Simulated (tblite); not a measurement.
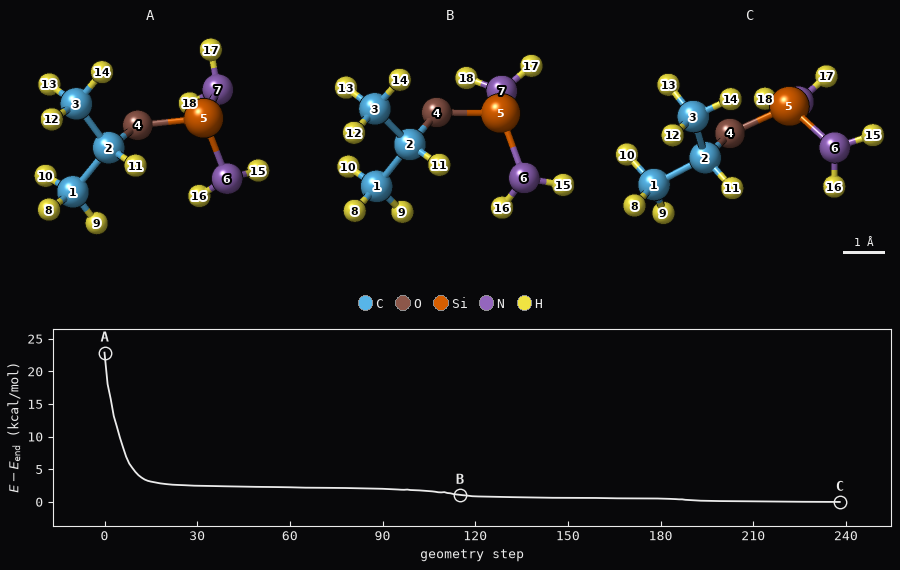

Frames of a relaxation of C3H11N2OSi (multiplicity 2), marked on the history of the run. The picture is a ball-and-stick view, seen at a tilt.

These are results of GFN2-xTB geometry optimisation, gas phase in tblite, not measurements. 

Question: Describe the path.

Answer: After 238 geometry steps the energy has fallen by 22.9 kcal/mol. The atom that moves furthest after the best rigid fit is H15 (1.84 Å). By element the largest moves are H 1.84 Å, N 1.18 Å, Si 0.62 Å, C 0.56 Å, O 0.38 Å. Among the contacts that change: Si5–N6 1.684 → 1.735 Å, Si5–N7 1.697 → 1.740 Å, C2–O4 1.434 → 1.396 Å, O4–Si5 1.663 → 1.635 Å. Among the angles between lasting bonds that change: N6–Si5–N7 93.7° → 114.7°, Si5–N6–H15 104.7° → 118.1°, Si5–N7–H18 106.2° → 116.2°. Among other motions, groups turn about C2–O4 by about 40°, Si5–N6 by about 30°, O4–Si5 by about 30°. Cost: 1.2 s on 1 thread of Arm Neoverse V2 (shared host). From step 0 to 115: H17 moves most (1.03 Å), energy −21.8 kcal/mol. From step 115 to 238: H15 moves most (1.37 Å), energy −1.08 kcal/mol.

```json
{"step": "0", "E − E(0), kcal/mol": "0.00"}
{"step": "1", "E − E(0), kcal/mol": "-4.82"}
{"step": "2", "E − E(0), kcal/mol": "-7.08"}
{"step": "3", "E − E(0), kcal/mol": "-9.72"}
{"step": "4", "E − E(0), kcal/mol": "-11.34"}
{"step": "5", "E − E(0), kcal/mol": "-13.04"}
{"step": "6", "E − E(0), kcal/mol": "-14.52"}
{"step": "7", "E − E(0), kcal/mol": "-15.95"}
{"step": "8", "E − E(0), kcal/mol": "-16.99"}
{"step": "9", "E − E(0), kcal/mol": "-17.66"}
{"step": "10", "E − E(0), kcal/mol": "-18.28"}
{"step": "22", "E − E(0), kcal/mol": "-20.24"}
{"step": "34", "E − E(0), kcal/mol": "-20.44"}
{"step": "46", "E − E(0), kcal/mol": "-20.55"}
{"step": "58", "E − E(0), kcal/mol": "-20.62"}
{"step": "70", "E − E(0), kcal/mol": "-20.72"}
{"step": "82", "E − E(0), kcal/mol": "-20.79"}
{"step": "94", "E − E(0), kcal/mol": "-20.95"}
{"step": "106", "E − E(0), kcal/mol": "-21.26"}
{"step": "118", "E − E(0), kcal/mol": "-21.95"}
{"step": "130", "E − E(0), kcal/mol": "-22.12"}
{"step": "142", "E − E(0), kcal/mol": "-22.24"}
{"step": "154", "E − E(0), kcal/mol": "-22.26"}
{"step": "166", "E − E(0), kcal/mol": "-22.33"}
{"step": "178", "E − E(0), kcal/mol": "-22.35"}
{"step": "190", "E − E(0), kcal/mol": "-22.63"}
{"step": "202", "E − E(0), kcal/mol": "-22.77"}
{"step": "214", "E − E(0), kcal/mol": "-22.81"}
{"step": "226", "E − E(0), kcal/mol": "-22.86"}
{"step": "238", "E − E(0), kcal/mol": "-22.89"}
```
